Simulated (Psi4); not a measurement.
Single-point calculation of CdCl2

- system: CdCl2
- method: B2PLYP/def2-SVP, RKS, core potentials def2 (Psi4 1.11)

The geometry comes from this level: GFN1-xTB.

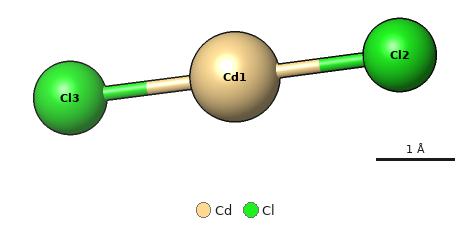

Fig. 1: The structure (ball-and-stick view, seen at a tilt; atoms are numbered from 1 in the order of the input). Sticks mark near contacts. Bond lengths as drawn: Cd–Cl 2.23 Å.

Input file (input.dat):
```
memory 1600 mb

molecule {
  0 1
  Cd    -0.002660    -0.001530    -0.000320
  Cl    -0.014800    -0.019460     2.233650
  Cl     0.017460     0.020990    -2.233330
  symmetry c1
}

set globals {
  basis                def2-SVP
  reference            rks
  puream               true
  scf_type             df
  num_frozen_docc      10
  dft_radial_points    75
  dft_spherical_points 302
}

energy('b2plyp')
```

Launched with:
```bash
psi4 -n 1 input.dat output.dat
```

Output:
```
Psi4 1.11 release

   => Loading Basis Set <=

    Name: DEF2-SVP
    Role: ORBITAL
    Keyword: BASIS

    !!!  WARNING: ECP capability is in beta. Please check occupations closely.  !!!

         ---------------------------------------------------------
                                   SCF
                              RKS Reference
                        1 Threads,   1525 MiB Core
         ---------------------------------------------------------

  ==> Geometry <==

    Molecular point group: c1
    Full point group: Cs

    Geometry (in Angstrom), charge = 0, multiplicity = 1:

       Center              X                  Y                   Z               Mass
    ------------   -----------------  -----------------  -----------------  -----------------
         CD           0.001751075255    -0.000182605556     0.000000000000   113.903365090000
         CL           0.021218443397     2.233807512367    -0.000000000000    34.968852682000
         CL          -0.026922186837    -2.233212714834    -0.000000000000    34.968852682000

  Running in c1 symmetry.

  Rotational constants: A =  18322.89116  B =      0.04831  C =      0.04831 [cm^-1]
  Rotational constants: A = 549306457.89017  B =   1448.37002  C =   1448.36620 [MHz]
  Nuclear repulsion =  195.334026382142781

  Charge       = 0
  Multiplicity = 1
  Electrons    = 54
  Nalpha       = 27
  Nbeta        = 27

  ==> Algorithm <==

  SCF Algorithm Type is DF.
  DIIS enabled.
  MOM disabled.
  Fractional occupation disabled.
  Guess Type is SAD.
  Energy threshold   = 1.00e-06
  Density threshold  = 1.00e-06
  Integral threshold = 1.00e-12

  ==> Primary Basis <==

  Basis Set: DEF2-SVP
    Blend: DEF2-SVP
    Number of shells: 27
    Number of basis functions: 67
    Number of Cartesian functions: 74
    Spherical Harmonics?: true
    Max angular momentum: 3

  Core potential: DEF2-SVP
    Number of shells: 4
    Number of ECP primitives: 14
    Number of ECP core electrons: 28
    Max angular momentum: 3

  ==> DFT Potential <==

   => LibXC <=

    Version 7.1.2

   => Composite Functional: B2PLYP <=

    B2PLYP Double Hybrid Exchange-Correlation Functional

    Deriv               =              1
    GGA                 =           TRUE
    Meta                =          FALSE

    Exchange Hybrid     =           TRUE
    MP2 Hybrid          =           TRUE

   => Exchange Functionals <=

    0.4700     XC_GGA_X_B88

   => Exact (HF) Exchange <=

    0.5300               HF

   => Correlation Functionals <=

    0.7300     XC_GGA_C_LYP

   => MP2 Correlation <=

    0.2700       MP2

   => LibXC Density Thresholds  <==

    XC_GGA_C_LYP:  1.00E-14
    XC_GGA_X_B88:  1.00E-15

   => Molecular Quadrature <=

    Radial Scheme          =       TREUTLER
    Pruning Scheme         =           NONE
    Nuclear Scheme         =       TREUTLER

    Blocking Scheme        =         OCTREE
    BS radius alpha        =              1
    Pruning alpha          =              1
    Radial Points          =             75
    Spherical Points       =            302
    Total Points           =          63980
    Total Blocks           =            589
    Max Points             =            256
    Max Functions          =             62
    Weights Tolerance      =       1.00E-15

   => Loading Basis Set <=

    Name: (DEF2-SVP AUX)
    Role: JKFIT
    Keyword: DF_BASIS_SCF

  ==> Integral Setup <==

  DFHelper Memory: AOs need 0.019 GiB; user supplied 1.029 GiB.
  SCF_SUBTYPE=INCORE selected. In-core MEM_DF algorithm will be used.
  Using in-core AOs.

  ==> MemDFJK: Density-Fitted J/K Matrices <==

    J tasked:                   Yes
    K tasked:                   Yes
    wK tasked:                   No
    Memory [MiB]:              1053
    Algorithm:                 Core
    Schwarz Cutoff:           1E-12
    Mask sparsity (%):       5.5692
    Fitting Condition:        1E-10

   => Auxiliary Basis Set <=

  Basis Set: (DEF2-SVP AUX)
    Blend: DEF2-UNIVERSAL-JKFIT
    Number of shells: 125
    Number of basis functions: 511
    Number of Cartesian functions: 694
    Spherical Harmonics?: true
    Max angular momentum: 6

  Cached 100.0% of DFT collocation blocks in 0.089 [GiB].

  Minimum eigenvalue in the overlap matrix is 1.8015754634E-02.
  Reciprocal condition number of the overlap matrix is 5.2998192196E-03.
    Using symmetric orthogonalization.

  ==> Pre-Iterations <==

  SCF Guess: Superposition of Atomic Densities via on-the-fly atomic UHF (no occupation information).

   -------------------------
    Irrep   Nso     Nmo
   -------------------------
     A         67      67
   -------------------------
    Total      67      67
   -------------------------

  ==> Iterations <==

                           Total Energy        Delta E     RMS |[F,P]|

   @DF-RKS iter SAD: -1086.30148164790921   -1.08630e+03   0.00000e+00
   @DF-RKS iter   1: -1087.16224434478613   -8.60763e-01   5.29781e-03 DIIS/ADIIS
   @DF-RKS iter   2: -1087.20038389709134   -3.81396e-02   4.52996e-03 DIIS/ADIIS
   @DF-RKS iter   3: -1087.24991003408036   -4.95261e-02   5.32174e-04 DIIS/ADIIS
   @DF-RKS iter   4: -1087.25046759447650   -5.57560e-04   1.19296e-04 DIIS/ADIIS
   @DF-RKS iter   5: -1087.25053822526661   -7.06308e-05   2.14448e-05 DIIS
   @DF-RKS iter   6: -1087.25054001098806   -1.78572e-06   5.34043e-06 DIIS
   @DF-RKS iter   7: -1087.25054010449526   -9.35072e-08   7.29267e-07 DIIS
  Energy and wave function converged.

  ==> Post-Iterations <==

   Electrons on quadrature grid:
      Ntotal   =   53.9999898022 ; deviation = -1.020e-05

    Orbital Energies [Eh]
    ---------------------

    Doubly Occupied:

       1A   -102.859972     2A   -102.859849     3A     -9.892561
       4A     -9.892457     5A     -7.537342     6A     -7.537248
       7A     -7.532886     8A     -7.532886     9A     -7.532794
      10A     -7.532794    11A     -4.506299    12A     -2.952191
      13A     -2.952034    14A     -2.952034    15A     -0.918727
      16A     -0.897527    17A     -0.682821    18A     -0.682821
      19A     -0.676572    20A     -0.676571    21A     -0.676087
      22A     -0.426400    23A     -0.401813    24A     -0.378363
      25A     -0.378363    26A     -0.359733    27A     -0.359733

    Virtual:

      28A     -0.025841    29A      0.014052    30A      0.014055
      31A      0.110517    32A      0.142521    33A      0.325398
      34A      0.325398    35A      0.423707    36A      0.518460
      37A      0.518464    38A      0.533738    39A      0.533739
      40A      0.644645    41A      0.673905    42A      0.798957
      43A      0.900184    44A      0.900193    45A      0.905158
      46A      0.905158    47A      0.913743    48A      0.913752
      49A      0.950300    50A      0.952195    51A      0.952197
      52A      1.052483    53A      1.052485    54A      1.133195
      55A      1.171518    56A      1.171519    57A      1.403673
      58A      1.482606    59A      2.475958    60A      2.805803
      61A      2.805803    62A      2.807289    63A      2.807302
      64A      2.813214    65A      2.813219    66A      2.862393
      67A     56.499157

    Final Occupation by Irrep:
              A
    DOCC [    27 ]
    NA   [    27 ]
    NB   [    27 ]

  @DF-RKS Final Energy: -1087.25054010449526

   => Energetics <=

    Nuclear Repulsion Energy =            195.3340263821427811
    One-Electron Energy =               -1957.5191026851364313
    Two-Electron Energy =                 709.3517190341718788
    DFT Exchange-Correlation Energy =     -34.4171828356735787
    Empirical Dispersion Energy =           0.0000000000000000
    VV10 Nonlocal Energy =                  0.0000000000000000
    Total Energy =                      -1087.2505401044952578

Computation Completed

Properties will be evaluated at   0.000000,   0.000000,   0.000000 [a0]

Properties computed using the SCF density matrix

 Multipole Moments:

 ------------------------------------------------------------------------------------
     Multipole            Electronic (a.u.)      Nuclear  (a.u.)        Total (a.u.)
 ------------------------------------------------------------------------------------

 L = 1.  Multiply by 2.5417464519 to convert [e a0] to [Debye]
 Dipole X            :          0.1236797           -0.1170537            0.0066260
 Dipole Y            :         -0.0136181            0.0122066           -0.0014115
 Dipole Z            :          0.0000000           -0.0000000            0.0000000
 Magnitude           :                                                    0.0067747

 ------------------------------------------------------------------------------------

	total time  =          2 seconds =       0.03 minutes

   => Loading Basis Set <=

    Name: (DEF2-SVP AUX)
    Role: RIFIT
    Keyword: DF_BASIS_MP2

	 --------------------------------------------------------
	                          DF-MP2
	      2nd-Order Density-Fitted Moller-Plesset Theory
	              RMP2 Wavefunction,   1 Threads

	 --------------------------------------------------------

   => Auxiliary Basis Set <=

  Basis Set: (DEF2-SVP AUX)
    Blend: DEF2-SVP-RI
    Number of shells: 70
    Number of basis functions: 256
    Number of Cartesian functions: 327
    Spherical Harmonics?: true
    Max angular momentum: 5

	 --------------------------------------------------------
	                 NBF =    67, NAUX =   256
	 --------------------------------------------------------
	   CLASS    FOCC     OCC    AOCC    AVIR     VIR    FVIR
	   PAIRS      10      27      17      40      40       0
	 --------------------------------------------------------

	-----------------------------------------------------------
	 ==================> DF-MP2 Energies <====================
	-----------------------------------------------------------
	 Reference Energy          =   -1087.2505401044952578 [Eh]
	 Singles Energy            =      -0.0000000000000000 [Eh]
	 Same-Spin Energy          =      -0.2415253583035711 [Eh]
	 Opposite-Spin Energy      =      -0.5009302159537928 [Eh]
	 Correlation Energy        =      -0.7424555742573639 [Eh]
	 Total Energy              =   -1087.9929956787525498 [Eh]
	-----------------------------------------------------------
	 ================> DF-SCS-MP2 Energies <==================
	-----------------------------------------------------------
	 SCS Same-Spin Scale       =       0.3333333333333333 [-]
	 SCS Opposite-Spin Scale   =       1.2000000000000000 [-]
	 SCS Same-Spin Energy      =      -0.0805084527678570 [Eh]
	 SCS Opposite-Spin Energy  =      -0.6011162591445514 [Eh]
	 SCS Correlation Energy    =      -0.6816247119124084 [Eh]
	 SCS Total Energy          =   -1087.9321648164077487 [Eh]
	-----------------------------------------------------------

    B2PLYP Energy Summary
    ---------------------
    DFT Reference Energy                  = -1087.2505401044952578
    Scaled MP2 Correlation                =    -0.2004630050494882
    @Final double-hybrid DFT total energy = -1087.4510031095446720

	total time  =          0 seconds =       0.00 minutes

    Psi4 run time: 0:00:01.92
```

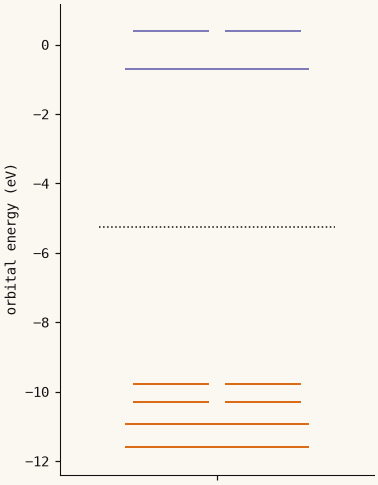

Fig. 2: Orbital energies near the frontier; the dotted line parts filled from empty levels, and levels within 0.02 eV of each other stand side by side. Highest filled −9.79 eV, lowest empty −0.70 eV, 9.09 eV apart.

Summary:

```json
{"quantity": "outcome", "value": "converged"}
{"quantity": "total energy", "value": "−1087.451003 hartree"}
{"quantity": "SCF energy", "value": "−1087.250540 hartree"}
{"quantity": "basis functions", "value": "67"}
{"quantity": "HOMO", "value": "−9.79 eV"}
{"quantity": "LUMO", "value": "−0.70 eV"}
{"quantity": "hardware", "value": "1 thread of Intel Xeon (Sapphire Rapids), 16 GiB of memory available, shared host"}
{"quantity": "wall time", "value": "3 s"}
{"quantity": "peak memory", "value": "0.31 GiB"}
```
